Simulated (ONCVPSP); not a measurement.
# Pseudopotential generation, with input and output: Ba

- system: barium (Ba, Z = 56), core [Kr] 4d10 5s2, reference valence 5p6 6s1 6p1, valence charge 8.
- method: ONCV potential, LDA (Perdew-Wang 92), fully relativistic, made with ONCVPSP 4.0.1

### The input
```
# ATOM AND REFERENCE CONFIGURATION
# atsym  z   nc   nv     iexc    psfile
  Ba 56.00   10    3  -001012      upf
#
#   n    l    f
    1    0    2.00
    2    0    2.00
    2    1    6.00
    3    0    2.00
    3    1    6.00
    3    2   10.00
    4    0    2.00
    4    1    6.00
    4    2   10.00
    5    0    2.00
    5    1    6.00
    6    0    1.00
    6    1    1.00
#
# PSEUDOPOTENTIAL AND OPTIMIZATION
# lmax
    2
#
#   l,   rc,      ep,       ncon, nbas, qcut
    0    4.00    0.00    4    8    1.90
    1    3.40    0.00    5    9    4.80
    2    4.25    0.32    4    7    2.00
#
# LOCAL POTENTIAL
# lloc, lpopt,  rc(5),   dvloc0
    4    5    3.25    0.00
#
# VANDERBILT-KLEINMAN-BYLANDER PROJECTORs
# l, nproj, debl
    0    1    0.70
    1    3    1.10
    2    2    3.50
#
# MODEL CORE CHARGE
# icmod, fcfact, rcfact
    1    0.20    0.00
#
# LOG DERIVATIVE ANALYSIS
# epsh1, epsh2, depsh
   -2.00    5.00    0.02
#
# OUTPUT GRID
# rlmax, drl
    6.00    0.01
#
# TEST CONFIGURATIONS
# ncnf
    4
# nvcnf
#   n    l    f
    3
    5    1    6.00
    6    0    2.00
    6    1    0.00
#
    3
    5    1    6.00
    6    0    1.00
    6    1    0.00
#
    3
    5    1    6.00
    6    0    0.00
    6    1    0.00
#
    3
    5    1    5.00
    6    0    2.00
    6    1    0.00
#
```

Hardware: 1 CPU thread, shared host.

Launched with:
```bash
oncvpspr.x < Ba.dat > Ba.out
```

### Output (extracts)
```
ONCVPSP  (Optimized Norm-Conservinng Vanderbilt PSeudopotential)
relativistic version 4.0.1

#   n    l    f        energy (Ha)
    1    0    2.00    -1.3667658D+03
    2    0    2.00    -2.1602336D+02
    2    1    6.00    -1.8957146D+02    -2.0358188D+02
    3    0    2.00    -4.5616628D+01
    3    1    6.00    -3.7678658D+01    -4.0385362D+01
    3    2   10.00    -2.7889573D+01    -2.8467214D+01
    4    0    2.00    -8.9725727D+00
    4    1    6.00    -6.5019959D+00    -7.0707830D+00
    4    2   10.00    -3.2947205D+00    -3.3912886D+00
    5    0    2.00    -1.2830854D+00
    5    1    6.00    -7.0805762D-01    -7.8625244D-01
    6    0    1.00    -1.4540115D-01
    6    1    1.00    -6.3562982D-02    -6.9446554D-02

Reference configufation results
  iterations    26
  all-electron total energy (Ha)   -8.13298922D+03

Begin loop to  construct optimized pseudo wave functions
and semi-local pseudopoentials for all angular momenta

Calculating optimized projector #   1

 for l=   0

    Fraction of norm inside rc  0.382505
    Optimizing pswf for qcut=   1.90 a_B^-1,  ecut=   1.80 Ha
    Residual kinetic energy error=  7.78D-05 Ha
 ERROR pspot:  first pseudo wave function has node,          program will stop
 ERROR pspot: try changing psp parameters for this l
```

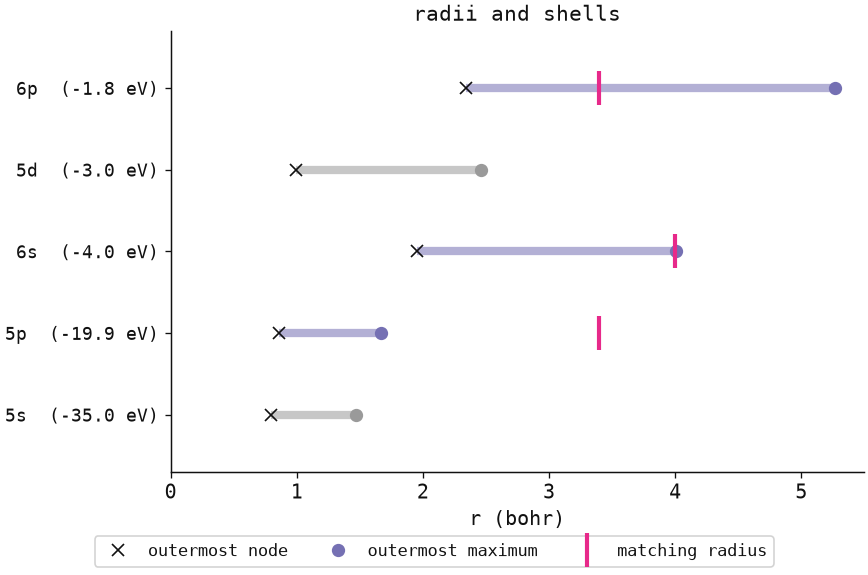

Fig. 1: Outer shells of the all-electron reference atom: each bar runs from the outermost node (or the nucleus) to the outermost maximum of u(r); the tick is the radius chosen for the pseudo-wave. Shells without a tick have no pseudo-wave of their own. Levels, nodes and maxima are from ld1.x, scalar-relativistic.

- Radii against the shells: 5p: 3.40 bohr, outside the maximum; 6s: 4.00 bohr, between node and maximum; 6p: 3.40 bohr, between node and maximum.

### What the run reported

- outcome: ended with an error
- wall time: 0.62 s

### What went wrong

The generator stopped with the message “ERROR pspot: first pseudo wave function has node, program will stop”. In words: the optimised pseudo-wave of the first projector has a node, so the radial equation cannot be inverted for a potential. It was at work on the s channel when it stopped.
